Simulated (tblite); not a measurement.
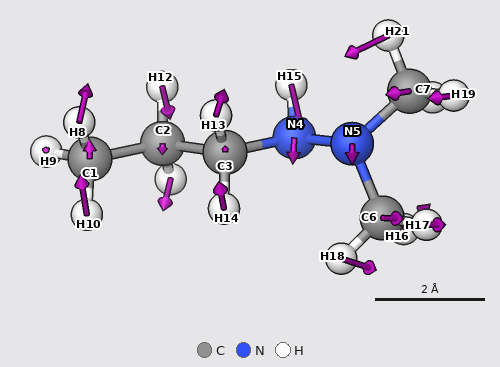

A relaxation of C$_{5}$H$_{14}$N$_{2}$. The starting structure is drawn; purple arrows show the displacements, at their true length. The two geometries are superimposed by the best rigid fit.

A ball-and-stick model, seen at a tilt.

The calculation used tblite, GFN2-xTB geometry optimisation, gas phase. 

Question: What did the optimiser do to the structure, and how much energy did it gain?

Answer: After 131 geometry steps the energy has fallen by 5.30 kcal/mol. The largest move after the best rigid fit is that of an H atom, 1.14 Å. Largest moves by element: H 1.14 Å, C 0.62 Å, N 0.51 Å. Among the contacts that change: N–N 1.461 → 1.414 Å, C–N 1.479 → 1.449 Å, C–H 1.108 → 1.093 Å, C–C 1.541 → 1.526 Å. Among the angles between lasting bonds that change: C–N–N 108.2° → 113.1°, C–N–H 106.7° → 110.5°, N–C–H 110.3° → 106.6°. Among other motions, groups turn about N–N by about 65°.

The GFN2-xTB geometry optimisation behind this (21 atoms in its input) took 0.82 s of wall time on one thread of Arm Neoverse V1, with a peak memory of 0.18 GiB. The host was shared, so the time is rough.
